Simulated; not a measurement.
## Molecular dynamics, with input and output: C2H2FN (part 1 of 3)

System: C2H2FN.
Method: RKS PBE/STO-3G.

It belongs to a series of runs on one base structure; here: dynamics from the highest image of the converged band. Figures and captions count atoms from 1; the log counts them from 0 in places.

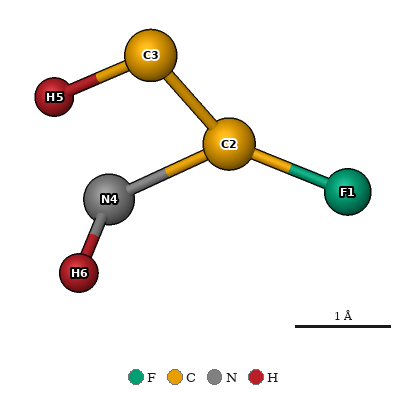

*The structure as given in the input (ball-and-stick view, seen at a tilt; atoms are numbered from 1 in the order of the input).*

Bond lengths as drawn: C–C 1.36 Å, C–F 1.35 Å, C–H 1.32 Å, C–N 1.55 Å and H–N 1.10 Å.

### Input
```yaml
crystal:
  periodic: [false, false, false]
  atoms:
    - { symbol: F, position_ang: [-0.314097, -1.639464, 1.084538] }
    - { symbol: C, position_ang: [0.117561, -0.696583, 0.225289] }
    - { symbol: C, position_ang: [1.183302, -0.167867, -0.431526] }
    - { symbol: "N", position_ang: [-0.711257, 0.482192, -0.357477] }
    - { symbol: H, position_ang: [0.415995, 0.728585, -1.01672] }
    - { symbol: H, position_ang: [-0.649505, 1.229037, 0.449798] }
basis:
  gaussian: { orbitals: STO-3G }
hamiltonian:
  xc: pbe
md:
  timestep: 0.5
  n_steps: 200
  ensemble: nve
  temperature: 100.0
  initial_velocities: maxwell_boltzmann
  seed: 4867
```

Machine: 1 thread of Arm Neoverse V2, 24 GiB of memory available, shared host.

Launch command:
```bash
dft run input.yaml --threads 1 --pin off --max-ram 2048MiB --backend cpu --events-out ev --progress --plain --runs-dir out
```

### The program's output
```
Engine: dft, aarch64-unknown-linux-gnu
Functional definition: PBE
  parameter kappa = 0.804
  parameter beta = 0.06672455060314922
  exchange = pbe_x(kappa = kappa, mu = beta*pi^2/3)
  correlation = pbe_c(beta = beta)
335 factors; integrals over basis functions are off by at most 1.0e-5 eV
mean field evaluation 1: about -6213.3335 eV, gradient 2.7e1 eV
mean field evaluation 2: about -6194.6716 eV, gradient 7.3e1 eV
mean field evaluation 4: about -6215.7313 eV, gradient 5.5e0 eV
mean field evaluation 8: about -6215.8172 eV, gradient 8.9e-2 eV
mean field evaluation 16: about -6215.7268 eV, gradient 8.6e-6 eV
mean field -6215.72675459 eV, -228.4237450604 hartree, gradient 8.0e-6 eV, S^2 0.000000; 0 other end points of the search recorded, 0 dependent functions left out
the calculation of the forces begins
reference -6215.72676746 eV, -228.4237455331 hartree; 15, 15 occupied and 7, 7 virtual orbitals, 335 factors
md step     0: t =     0.00 fs  T =   100.0 K  F+E_penalty+E_count = -6215.72675459 eV  E_kin = 0.051704 eV  conserved = -6215.67505059 eV  (26 SCF iters)
these checks for a lower state are left out or cut short: starts, cluster_reference, orbital_swaps, neighbouring_geometries, increment
335 factors; integrals over basis functions are off by at most 1.0e-5 eV
mean field -6215.72579981 eV, -228.4237099729 hartree, gradient 2.0e-5 eV, S^2 0.000000; 0 other end points of the search recorded, 0 dependent functions left out
the calculation of the forces begins
reference -6215.72581268 eV, -228.4237104458 hartree; 15, 15 occupied and 7, 7 virtual orbitals, 335 factors
md step     1: t =     0.50 fs  T =    98.2 K  F+E_penalty+E_count = -6215.72579981 eV  E_kin = 0.050763 eV  conserved = -6215.67503650 eV  (31 SCF iters)
[... from here on the SCF iterations and repeated set-up lines of each step are left out, up to the last step ...]
md step     2: t =     1.00 fs  T =    93.2 K  F+E_penalty+E_count = -6215.72317370 eV  E_kin = 0.048170 eV  conserved = -6215.67500334 eV  (31 SCF iters)
md step     3: t =     1.50 fs  T =    85.9 K  F+E_penalty+E_count = -6215.71938938 eV  E_kin = 0.044431 eV  conserved = -6215.67495837 eV  (31 SCF iters)
md step     4: t =     2.00 fs  T =    77.8 K  F+E_penalty+E_count = -6215.71514975 eV  E_kin = 0.040239 eV  conserved = -6215.67491056 eV  (31 SCF iters)
md step     5: t =     2.50 fs  T =    70.3 K  F+E_penalty+E_count = -6215.71120553 eV  E_kin = 0.036337 eV  conserved = -6215.67486883 eV  (31 SCF iters)
md step     6: t =     3.00 fs  T =    64.5 K  F+E_penalty+E_count = -6215.70821371 eV  E_kin = 0.033373 eV  conserved = -6215.67484032 eV  (31 SCF iters)
md step     7: t =     3.50 fs  T =    61.5 K  F+E_penalty+E_count = -6215.70662303 eV  E_kin = 0.031793 eV  conserved = -6215.67482957 eV  (31 SCF iters)
md step     8: t =     4.00 fs  T =    61.4 K  F+E_penalty+E_count = -6215.70660321 eV  E_kin = 0.031766 eV  conserved = -6215.67483764 eV  (31 SCF iters)
md step     9: t =     4.50 fs  T =    64.1 K  F+E_penalty+E_count = -6215.70802784 eV  E_kin = 0.033165 eV  conserved = -6215.67486242 eV  (31 SCF iters)
md step    10: t =     5.00 fs  T =    68.9 K  F+E_penalty+E_count = -6215.71050903 eV  E_kin = 0.035610 eV  conserved = -6215.67489907 eV  (31 SCF iters)
md step    11: t =     5.50 fs  T =    74.5 K  F+E_penalty+E_count = -6215.71347632 eV  E_kin = 0.038535 eV  conserved = -6215.67494082 eV  (31 SCF iters)
md step    12: t =     6.00 fs  T =    79.9 K  F+E_penalty+E_count = -6215.71628611 eV  E_kin = 0.041306 eV  conserved = -6215.67498003 eV  (31 SCF iters)
md step    13: t =     6.50 fs  T =    83.8 K  F+E_penalty+E_count = -6215.71834506 eV  E_kin = 0.043336 eV  conserved = -6215.67500911 eV  (30 SCF iters)
md step    14: t =     7.00 fs  T =    85.5 K  F+E_penalty+E_count = -6215.71923026 eV  E_kin = 0.044208 eV  conserved = -6215.67502181 eV  (31 SCF iters)
md step    15: t =     7.50 fs  T =    84.7 K  F+E_penalty+E_count = -6215.71878844 eV  E_kin = 0.043775 eV  conserved = -6215.67501392 eV  (31 SCF iters)
md step    16: t =     8.00 fs  T =    81.6 K  F+E_penalty+E_count = -6215.71719843 eV  E_kin = 0.042214 eV  conserved = -6215.67498451 eV  (27 SCF iters)
md step    17: t =     8.50 fs  T =    77.4 K  F+E_penalty+E_count = -6215.71497934 eV  E_kin = 0.040042 eV  conserved = -6215.67493694 eV  (31 SCF iters)
md step    18: t =     9.00 fs  T =    73.6 K  F+E_penalty+E_count = -6215.71293055 eV  E_kin = 0.038051 eV  conserved = -6215.67487929 eV  (31 SCF iters)
md step    19: t =     9.50 fs  T =    71.9 K  F+E_penalty+E_count = -6215.71199777 eV  E_kin = 0.037174 eV  conserved = -6215.67482371 eV  (30 SCF iters)
md step    20: t =    10.00 fs  T =    74.1 K  F+E_penalty+E_count = -6215.71307894 eV  E_kin = 0.038295 eV  conserved = -6215.67478389 eV  (30 SCF iters)
md step    21: t =    10.50 fs  T =    81.3 K  F+E_penalty+E_count = -6215.71680969 eV  E_kin = 0.042039 eV  conserved = -6215.67477115 eV  (30 SCF iters)
md step    22: t =    11.00 fs  T =    94.0 K  F+E_penalty+E_count = -6215.72339075 eV  E_kin = 0.048601 eV  conserved = -6215.67479007 eV  (31 SCF iters)
md step    23: t =    11.50 fs  T =   111.6 K  F+E_penalty+E_count = -6215.73252161 eV  E_kin = 0.057686 eV  conserved = -6215.67483603 eV  (30 SCF iters)
md step    24: t =    12.00 fs  T =   132.6 K  F+E_penalty+E_count = -6215.74347785 eV  E_kin = 0.068582 eV  conserved = -6215.67489582 eV  (30 SCF iters)
md step    25: t =    12.50 fs  T =   155.4 K  F+E_penalty+E_count = -6215.75532005 eV  E_kin = 0.080368 eV  conserved = -6215.67495169 eV  (29 SCF iters)
md step    26: t =    13.00 fs  T =   178.3 K  F+E_penalty+E_count = -6215.76717288 eV  E_kin = 0.092186 eV  conserved = -6215.67498693 eV  (29 SCF iters)
md step    27: t =    13.50 fs  T =   200.2 K  F+E_penalty+E_count = -6215.77848805 eV  E_kin = 0.103497 eV  conserved = -6215.67499095 eV  (30 SCF iters)
md step    28: t =    14.00 fs  T =   221.0 K  F+E_penalty+E_count = -6215.78921398 eV  E_kin = 0.114253 eV  conserved = -6215.67496142 eV  (30 SCF iters)
md step    29: t =    14.50 fs  T =   241.6 K  F+E_penalty+E_count = -6215.79983305 eV  E_kin = 0.124928 eV  conserved = -6215.67490464 eV  (31 SCF iters)
md step    30: t =    15.00 fs  T =   263.9 K  F+E_penalty+E_count = -6215.81126562 eV  E_kin = 0.136433 eV  conserved = -6215.67483311 eV  (30 SCF iters)
md step    31: t =    15.50 fs  T =   289.9 K  F+E_penalty+E_count = -6215.82467380 eV  E_kin = 0.149911 eV  conserved = -6215.67476265 eV  (30 SCF iters)
md step    32: t =    16.00 fs  T =   322.0 K  F+E_penalty+E_count = -6215.84121075 eV  E_kin = 0.166501 eV  conserved = -6215.67470981 eV  (30 SCF iters)
md step    33: t =    16.50 fs  T =   361.8 K  F+E_penalty+E_count = -6215.86176180 eV  E_kin = 0.187074 eV  conserved = -6215.67468771 eV  (31 SCF iters)
md step    34: t =    17.00 fs  T =   410.1 K  F+E_penalty+E_count = -6215.88672928 eV  E_kin = 0.212025 eV  conserved = -6215.67470451 eV  (27 SCF iters)
md step    35: t =    17.50 fs  T =   466.4 K  F+E_penalty+E_count = -6215.91590627 eV  E_kin = 0.241147 eV  conserved = -6215.67475912 eV  (29 SCF iters)
md step    36: t =    18.00 fs  T =   529.3 K  F+E_penalty+E_count = -6215.94849785 eV  E_kin = 0.273660 eV  conserved = -6215.67483806 eV  (29 SCF iters)
md step    37: t =    18.50 fs  T =   596.5 K  F+E_penalty+E_count = -6215.98333263 eV  E_kin = 0.308418 eV  conserved = -6215.67491438 eV  (29 SCF iters)
md step    38: t =    19.00 fs  T =   665.9 K  F+E_penalty+E_count = -6216.01926813 eV  E_kin = 0.344313 eV  conserved = -6215.67495507 eV  (29 SCF iters)
md step    39: t =    19.50 fs  T =   736.4 K  F+E_penalty+E_count = -6216.05568825 eV  E_kin = 0.380755 eV  conserved = -6215.67493288 eV  (29 SCF iters)
md step    40: t =    20.00 fs  T =   808.5 K  F+E_penalty+E_count = -6216.09288375 eV  E_kin = 0.418034 eV  conserved = -6215.67484988 eV  (29 SCF iters)
md step    41: t =    20.50 fs  T =   884.4 K  F+E_penalty+E_count = -6216.13201591 eV  E_kin = 0.457267 eV  conserved = -6215.67474894 eV  (29 SCF iters)
md step    42: t =    21.00 fs  T =   966.6 K  F+E_penalty+E_count = -6216.17449924 eV  E_kin = 0.499795 eV  conserved = -6215.67470393 eV  (29 SCF iters)
md step    43: t =    21.50 fs  T =  1056.4 K  F+E_penalty+E_count = -6216.22097502 eV  E_kin = 0.546194 eV  conserved = -6215.67478076 eV  (29 SCF iters)
md step    44: t =    22.00 fs  T =  1151.6 K  F+E_penalty+E_count = -6216.27044001 eV  E_kin = 0.595449 eV  conserved = -6215.67499127 eV  (29 SCF iters)
md step    45: t =    22.50 fs  T =  1247.3 K  F+E_penalty+E_count = -6216.32016247 eV  E_kin = 0.644885 eV  conserved = -6215.67527768 eV  (29 SCF iters)
md step    46: t =    23.00 fs  T =  1336.5 K  F+E_penalty+E_count = -6216.36657055 eV  E_kin = 0.691026 eV  conserved = -6215.67554429 eV  (30 SCF iters)
md step    47: t =    23.50 fs  T =  1413.7 K  F+E_penalty+E_count = -6216.40664910 eV  E_kin = 0.730941 eV  conserved = -6215.67570849 eV  (29 SCF iters)
md step    48: t =    24.00 fs  T =  1476.4 K  F+E_penalty+E_count = -6216.43909794 eV  E_kin = 0.763360 eV  conserved = -6215.67573801 eV  (30 SCF iters)
md step    49: t =    24.50 fs  T =  1526.2 K  F+E_penalty+E_count = -6216.46474167 eV  E_kin = 0.789091 eV  conserved = -6215.67565081 eV  (30 SCF iters)
md step    50: t =    25.00 fs  T =  1567.9 K  F+E_penalty+E_count = -6216.48617185 eV  E_kin = 0.810675 eV  conserved = -6215.67549695 eV  (30 SCF iters)
md step    51: t =    25.50 fs  T =  1608.4 K  F+E_penalty+E_count = -6216.50691587 eV  E_kin = 0.831584 eV  conserved = -6215.67533233 eV  (29 SCF iters)
md step    52: t =    26.00 fs  T =  1654.2 K  F+E_penalty+E_count = -6216.53050855 eV  E_kin = 0.855305 eV  conserved = -6215.67520333 eV  (29 SCF iters)
md step    53: t =    26.50 fs  T =  1710.8 K  F+E_penalty+E_count = -6216.55971607 eV  E_kin = 0.884576 eV  conserved = -6215.67514054 eV  (25 SCF iters)
md step    54: t =    27.00 fs  T =  1781.0 K  F+E_penalty+E_count = -6216.59601948 eV  E_kin = 0.920862 eV  conserved = -6215.67515723 eV  (29 SCF iters)
md step    55: t =    27.50 fs  T =  1864.7 K  F+E_penalty+E_count = -6216.63938230 eV  E_kin = 0.964132 eV  conserved = -6215.67525058 eV  (29 SCF iters)
md step    56: t =    28.00 fs  T =  1959.0 K  F+E_penalty+E_count = -6216.68829223 eV  E_kin = 1.012891 eV  conserved = -6215.67540154 eV  (29 SCF iters)
md step    57: t =    28.50 fs  T =  2058.8 K  F+E_penalty+E_count = -6216.74005481 eV  E_kin = 1.064490 eV  conserved = -6215.67556466 eV  (29 SCF iters)
md step    58: t =    29.00 fs  T =  2157.8 K  F+E_penalty+E_count = -6216.79138302 eV  E_kin = 1.115658 eV  conserved = -6215.67572469 eV  (29 SCF iters)
md step    59: t =    29.50 fs  T =  2249.7 K  F+E_penalty+E_count = -6216.83899780 eV  E_kin = 1.163165 eV  conserved = -6215.67583289 eV  (29 SCF iters)
md step    60: t =    30.00 fs  T =  2329.5 K  F+E_penalty+E_count = -6216.88030817 eV  E_kin = 1.204434 eV  conserved = -6215.67587420 eV  (29 SCF iters)
md step    61: t =    30.50 fs  T =  2394.1 K  F+E_penalty+E_count = -6216.91373805 eV  E_kin = 1.237871 eV  conserved = -6215.67586733 eV  (29 SCF iters)
md step    62: t =    31.00 fs  T =  2442.3 K  F+E_penalty+E_count = -6216.93860146 eV  E_kin = 1.262744 eV  conserved = -6215.67585740 eV  (29 SCF iters)
md step    63: t =    31.50 fs  T =  2473.1 K  F+E_penalty+E_count = -6216.95458570 eV  E_kin = 1.278694 eV  conserved = -6215.67589165 eV  (30 SCF iters)
md step    64: t =    32.00 fs  T =  2485.7 K  F+E_penalty+E_count = -6216.96117074 eV  E_kin = 1.285186 eV  conserved = -6215.67598516 eV  (30 SCF iters)
md step    65: t =    32.50 fs  T =  2478.2 K  F+E_penalty+E_count = -6216.95742031 eV  E_kin = 1.281311 eV  conserved = -6215.67610951 eV  (29 SCF iters)
md step    66: t =    33.00 fs  T =  2448.7 K  F+E_penalty+E_count = -6216.94231178 eV  E_kin = 1.266100 eV  conserved = -6215.67621162 eV  (30 SCF iters)
md step    67: t =    33.50 fs  T =  2396.6 K  F+E_penalty+E_count = -6216.91538496 eV  E_kin = 1.239143 eV  conserved = -6215.67624186 eV  (30 SCF iters)
md step    68: t =    34.00 fs  T =  2323.1 K  F+E_penalty+E_count = -6216.87730531 eV  E_kin = 1.201123 eV  conserved = -6215.67618195 eV  (30 SCF iters)
md step    69: t =    34.50 fs  T =  2231.9 K  F+E_penalty+E_count = -6216.83000699 eV  E_kin = 1.153959 eV  conserved = -6215.67604769 eV  (30 SCF iters)
md step    70: t =    35.00 fs  T =  2128.5 K  F+E_penalty+E_count = -6216.77637985 eV  E_kin = 1.100504 eV  conserved = -6215.67587577 eV  (24 SCF iters)
md step    71: t =    35.50 fs  T =  2019.1 K  F+E_penalty+E_count = -6216.71967478 eV  E_kin = 1.043966 eV  conserved = -6215.67570838 eV  (30 SCF iters)
md step    72: t =    36.00 fs  T =  1909.5 K  F+E_penalty+E_count = -6216.66285306 eV  E_kin = 0.987272 eV  conserved = -6215.67558064 eV  (29 SCF iters)
md step    73: t =    36.50 fs  T =  1803.6 K  F+E_penalty+E_count = -6216.60805549 eV  E_kin = 0.932541 eV  conserved = -6215.67551456 eV  (30 SCF iters)
md step    74: t =    37.00 fs  T =  1703.5 K  F+E_penalty+E_count = -6216.55628472 eV  E_kin = 0.880766 eV  conserved = -6215.67551876 eV  (30 SCF iters)
md step    75: t =    37.50 fs  T =  1608.7 K  F+E_penalty+E_count = -6216.50733704 eV  E_kin = 0.831755 eV  conserved = -6215.67558162 eV  (30 SCF iters)
md step    76: t =    38.00 fs  T =  1517.0 K  F+E_penalty+E_count = -6216.46003995 eV  E_kin = 0.784369 eV  conserved = -6215.67567063 eV  (30 SCF iters)
md step    77: t =    38.50 fs  T =  1425.6 K  F+E_penalty+E_count = -6216.41283659 eV  E_kin = 0.737111 eV  conserved = -6215.67572521 eV  (28 SCF iters)
md step    78: t =    39.00 fs  T =  1332.8 K  F+E_penalty+E_count = -6216.36477811 eV  E_kin = 0.689107 eV  conserved = -6215.67567143 eV  (29 SCF iters)
md step    79: t =    39.50 fs  T =  1240.5 K  F+E_penalty+E_count = -6216.31678886 eV  E_kin = 0.641363 eV  conserved = -6215.67542605 eV  (29 SCF iters)
md step    80: t =    40.00 fs  T =  1156.4 K  F+E_penalty+E_count = -6216.27288304 eV  E_kin = 0.597925 eV  conserved = -6215.67495793 eV  (29 SCF iters)
md step    81: t =    40.50 fs  T =  1095.1 K  F+E_penalty+E_count = -6216.24053003 eV  E_kin = 0.566186 eV  conserved = -6215.67434421 eV  (29 SCF iters)
md step    82: t =    41.00 fs  T =  1074.4 K  F+E_penalty+E_count = -6216.22932348 eV  E_kin = 0.555532 eV  conserved = -6215.67379175 eV  (30 SCF iters)
md step    83: t =    41.50 fs  T =  1110.5 K  F+E_penalty+E_count = -6216.24773877 eV  E_kin = 0.574176 eV  conserved = -6215.67356325 eV  (29 SCF iters)
md step    84: t =    42.00 fs  T =  1209.5 K  F+E_penalty+E_count = -6216.29919869 eV  E_kin = 0.625380 eV  conserved = -6215.67381905 eV  (29 SCF iters)
md step    85: t =    42.50 fs  T =  1364.1 K  F+E_penalty+E_count = -6216.37979879 eV  E_kin = 0.705305 eV  conserved = -6215.67449348 eV  (30 SCF iters)
md step    86: t =    43.00 fs  T =  1555.1 K  F+E_penalty+E_count = -6216.47940352 eV  E_kin = 0.804072 eV  conserved = -6215.67533179 eV  (29 SCF iters)
md step    87: t =    43.50 fs  T =  1759.0 K  F+E_penalty+E_count = -6216.58552877 eV  E_kin = 0.909475 eV  conserved = -6215.67605348 eV  (25 SCF iters)
md step    88: t =    44.00 fs  T =  1955.6 K  F+E_penalty+E_count = -6216.68761386 eV  E_kin = 1.011119 eV  conserved = -6215.67649451 eV  (29 SCF iters)
md step    89: t =    44.50 fs  T =  2133.1 K  F+E_penalty+E_count = -6216.77953593 eV  E_kin = 1.102893 eV  conserved = -6215.67664283 eV  (30 SCF iters)
md step    90: t =    45.00 fs  T =  2288.4 K  F+E_penalty+E_count = -6216.85980470 eV  E_kin = 1.183219 eV  conserved = -6215.67658542 eV  (29 SCF iters)
md step    91: t =    45.50 fs  T =  2424.9 K  F+E_penalty+E_count = -6216.93019573 eV  E_kin = 1.253758 eV  conserved = -6215.67643772 eV  (29 SCF iters)
md step    92: t =    46.00 fs  T =  2548.4 K  F+E_penalty+E_count = -6216.99390221 eV  E_kin = 1.317605 eV  conserved = -6215.67629702 eV  (29 SCF iters)
md step    93: t =    46.50 fs  T =  2664.6 K  F+E_penalty+E_count = -6217.05394163 eV  E_kin = 1.377717 eV  conserved = -6215.67622421 eV  (29 SCF iters)
md step    94: t =    47.00 fs  T =  2777.1 K  F+E_penalty+E_count = -6217.11210400 eV  E_kin = 1.435854 eV  conserved = -6215.67624996 eV  (29 SCF iters)
md step    95: t =    47.50 fs  T =  2885.7 K  F+E_penalty+E_count = -6217.16841786 eV  E_kin = 1.492039 eV  conserved = -6215.67637869 eV  (29 SCF iters)
md step    96: t =    48.00 fs  T =  2987.1 K  F+E_penalty+E_count = -6217.22103697 eV  E_kin = 1.544441 eV  conserved = -6215.67659575 eV  (29 SCF iters)
md step    97: t =    48.50 fs  T =  3074.4 K  F+E_penalty+E_count = -6217.26644209 eV  E_kin = 1.589569 eV  conserved = -6215.67687272 eV  (29 SCF iters)
md step    98: t =    49.00 fs  T =  3138.5 K  F+E_penalty+E_count = -6217.29989186 eV  E_kin = 1.622727 eV  conserved = -6215.67716523 eV  (29 SCF iters)
md step    99: t =    49.50 fs  T =  3169.4 K  F+E_penalty+E_count = -6217.31611462 eV  E_kin = 1.638698 eV  conserved = -6215.67741704 eV  (30 SCF iters)
md step   100: t =    50.00 fs  T =  3157.7 K  F+E_penalty+E_count = -6217.31019974 eV  E_kin = 1.632633 eV  conserved = -6215.67756683 eV  (30 SCF iters)
md step   101: t =    50.50 fs  T =  3096.5 K  F+E_penalty+E_count = -6217.27858341 eV  E_kin = 1.601020 eV  conserved = -6215.67756300 eV  (29 SCF iters)
md step   102: t =    51.00 fs  T =  2983.4 K  F+E_penalty+E_count = -6217.21991053 eV  E_kin = 1.542526 eV  conserved = -6215.67738417 eV  (29 SCF iters)
md step   103: t =    51.50 fs  T =  2820.7 K  F+E_penalty+E_count = -6217.13547048 eV  E_kin = 1.458416 eV  conserved = -6215.67705495 eV  (30 SCF iters)
md step   104: t =    52.00 fs  T =  2615.5 K  F+E_penalty+E_count = -6217.02897237 eV  E_kin = 1.352331 eV  conserved = -6215.67664149 eV  (29 SCF iters)
md step   105: t =    52.50 fs  T =  2377.9 K  F+E_penalty+E_count = -6216.90569733 eV  E_kin = 1.229473 eV  conserved = -6215.67622446 eV  (26 SCF iters)
md step   106: t =    53.00 fs  T =  2118.9 K  F+E_penalty+E_count = -6216.77139100 eV  E_kin = 1.095531 eV  conserved = -6215.67586049 eV  (30 SCF iters)
```

The PBE/STO-3G dynamics run behind this (6 atoms in its input) took 2.3 min (wall time) on one thread of Arm Neoverse V2. The machine was shared, and the program was a development build.
